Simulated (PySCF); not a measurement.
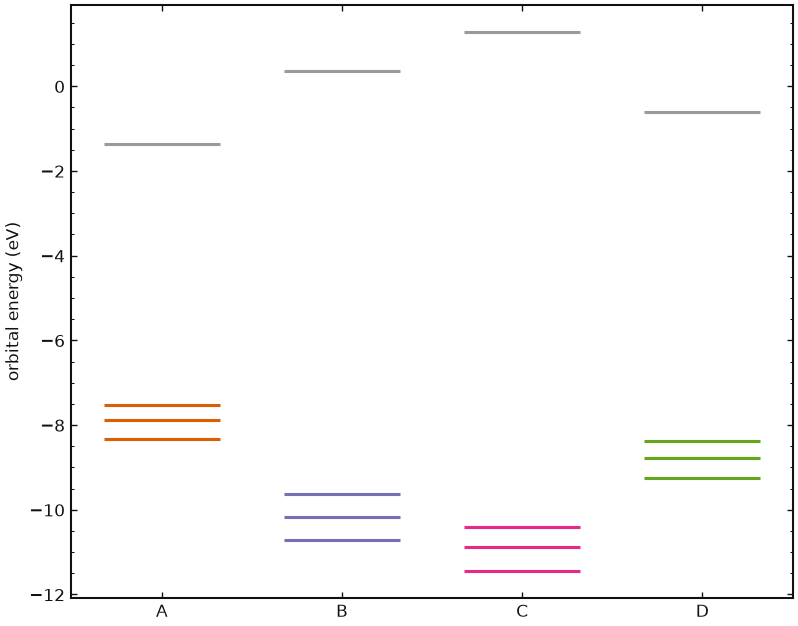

Frontier orbital energies of C₂H₇NSi₂, SMILES N#CC[SiH2][SiH3] at one geometry, def2-SVPD, PySCF 2.14.0, at a PBE0-D3(BJ)/def2-SVP geometry (no frequency check). Empty levels are grey, levels within 0.1 eV stand side by side; all columns show the same few orbitals around the gap.

The columns come from B3LYP, BHandHLYP, LDA and ωB97X-D. Which is which?

A: LDA (HOMO −7.53, LUMO −1.37, separation 6.16 eV)
B: BHandHLYP (HOMO −9.62, LUMO 0.35, separation 9.98 eV)
C: ωB97X-D (HOMO −10.40, LUMO 1.29, separation 11.69 eV)
D: B3LYP (HOMO −8.38, LUMO −0.60, separation 7.78 eV)

Limits of at least one run: empty levels above zero depend strongly on the basis; one conformer of a flexible molecule.

Run times: 4 timed runs behind this (inputs of 12 atoms) took 94 s to 1.7 min of wall time each, on one thread of Arm Neoverse V1. The hosts were shared with other jobs.
